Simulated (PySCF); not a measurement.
Single-point calculation, with input and output: P2 (charge +1)

P2 (diphosphorus), charge +1, multiplicity 2, computed with wB97M-V/def2-TZVPP, UKS (PySCF 2.14.0).

The geometry was optimised with PBE0-D4/def2-TZVP.

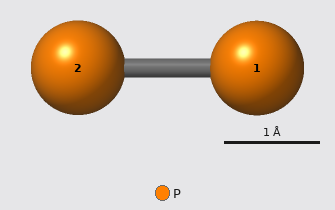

**Figure 1.** The structure as given in the input (ball-and-stick view, seen on its broad side; atoms are numbered from 1 in the order of the input). Bond lengths as drawn: P–P 1.88 Å.

## The input (calc.py)
```python
from pyscf import gto, dft

mol = gto.M(
    atom=[
    ('P', (-0.000000, 0.000000, 0.005788)),
    ('P', (0.000000, 0.000000, 1.887612)),
],
    verbose=3,
    charge=1,
    basis='def2-tzvpp',
    spin=1,
    max_memory=1860,
)

mf = dft.UKS(mol, xc='wb97m-v')
mf.conv_tol = 1e-10
mf.nlcgrids.level = 1
mf.grids.level = 5
mf.kernel()
if not mf.converged:
    mf = mf.newton().run(mf.mo_coeff, mf.mo_occ)

etot = mf.e_tot
print('Final energy', etot)
```

Run as:
```bash
OMP_NUM_THREADS=1 python calc.py
```

## The program's output
```
WARN: HOMO -0.296750557623117 >= LUMO -0.296750557623119

converged SCF energy = -682.276622741872  <S^2> = 0.75556354  2S+1 = 2.0055558
Final energy -682.276622741872
```

## Summary

```csv
quantity,value
outcome,converged
total energy,−682.276623 hartree
basis functions,84
⟨S²⟩,0.756
hardware,"1 thread of Arm Neoverse N1, 24 GiB of memory available, shared host"
wall time,46 s
peak memory,0.44 GiB
```

Further notes kept with the run: dipole of an ion depends on the origin.
